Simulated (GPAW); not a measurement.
# Run report: CH3ClSn, calculation of the molecule and its ions

System: CH3ClSn.
Method: PBE/real-space grid, scalar-relativistic datasets (GPAW 26.7.0).

The geometry comes from this level: GFN2-xTB.

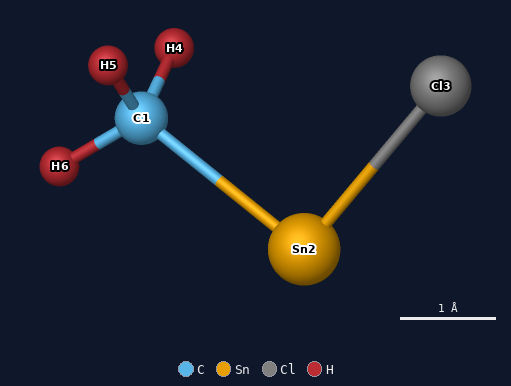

Fig. 1: The structure (ball-and-stick view, seen at a tilt; atoms are numbered from 1 in the order of the input). Sticks mark near contacts. Bond lengths as drawn: Cl–Sn 2.37 Å, C–H 1.09 Å and C–Sn 2.28 Å.

**The input (run.py)**
```python
from ase.io.zmatrix import parse_zmatrix
from gpaw import GPAW

zmat = """
C
Sn 1 r2
Cl 2 r3 1 a3
H 1 r4 2 a4 3 d4
H 1 r5 4 a5 2 d5
H 1 r6 4 a6 5 d6
"""
values = dict(r2=2.276807, r3=2.369238, a3=95.80127, r4=1.092665, a4=110.14993, d4=57.42114, r5=1.09271, a5=106.70136, d5=119.49793, r6=1.091885, a6=107.51344, d6=115.02968)
atoms = parse_zmatrix(zmat, defs=values)
atoms.center(vacuum=4.5)

energies = {}
for name, charge, unpaired in [('neutral', 0, 0), ('oxidised', 1, 1)]:
    atoms.set_initial_magnetic_moments([unpaired / len(atoms)] * len(atoms))
    dft = GPAW(mode='fd',
               h=0.18,
               xc='PBE',
               charge=charge,
               occupations={'name': 'fermi-dirac', 'width': 0.0, 'fixmagmom': unpaired > 0},
               maxiter=100,
               symmetry='off',
               txt=f'{name}.txt')
    atoms.calc = dft
    energies[name] = atoms.get_potential_energy()
    print(f'{name:10} {energies[name]:12.5f} eV')

ip = energies['oxidised'] - energies['neutral']
print(f'Vertical IP = {ip:.3f} eV')
```

Run on 1 thread of Arm Neoverse V2, 24 GiB of memory available, shared host.

Run as:
```bash
python run.py
```

**What the program printed**
```
neutral       -26.04460 eV
oxidised      -17.51359 eV
Vertical IP = 8.531 eV
```

**Summary**

```csv
quantity,value
outcome,converged
ionisation energy,8.53 eV
wall time,79 s
peak memory,1.4 GiB
```
